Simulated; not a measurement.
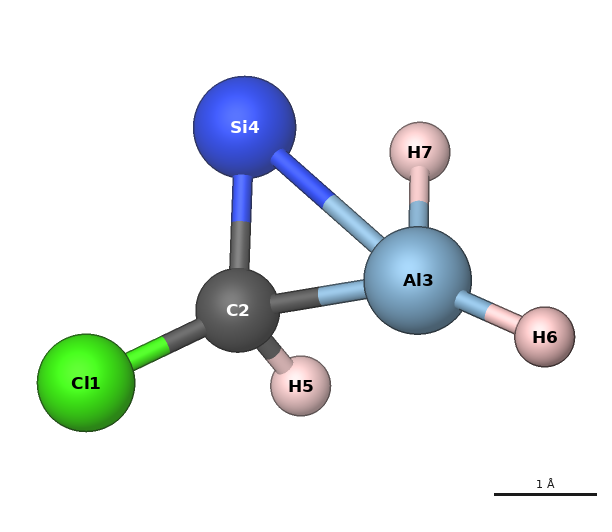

Numbered structure. The species has charge +1 and is a spin singlet. Computed geometry: PBE0-D4/def2-TZVP optimisation. No frequency run is at hand to confirm it as a minimum.

What are the angles Cl1–C2–Al3, Cl1–C2–Si4, Cl1–C2–H5, Al3–C2–Si4, Al3–C2–H5, Si4–C2–H5, C2–Al3–Si4, C2–Al3–H6, C2–Al3–H7, Si4–Al3–H6, Si4–Al3–H7, H6–Al3–H7, C2–Si4–Al3?

```csv
angle,degrees
Cl1–C2–Al3,136.5
Cl1–C2–Si4,119.8
Cl1–C2–H5,109.8
Al3–C2–Si4,85.2
Al3–C2–H5,79.6
Si4–C2–H5,120.8
C2–Al3–Si4,45.2
C2–Al3–H6,150.1
C2–Al3–H7,80.2
Si4–Al3–H6,164.6
Si4–Al3–H7,41.9
H6–Al3–H7,125.2
C2–Si4–Al3,49.5
```

The PBE0-D4/def2-TZVP run behind this (7 atoms in its input) took 29 s of wall time on 2 threads of Arm Neoverse V2. The host was shared with other jobs. The program was a development build.
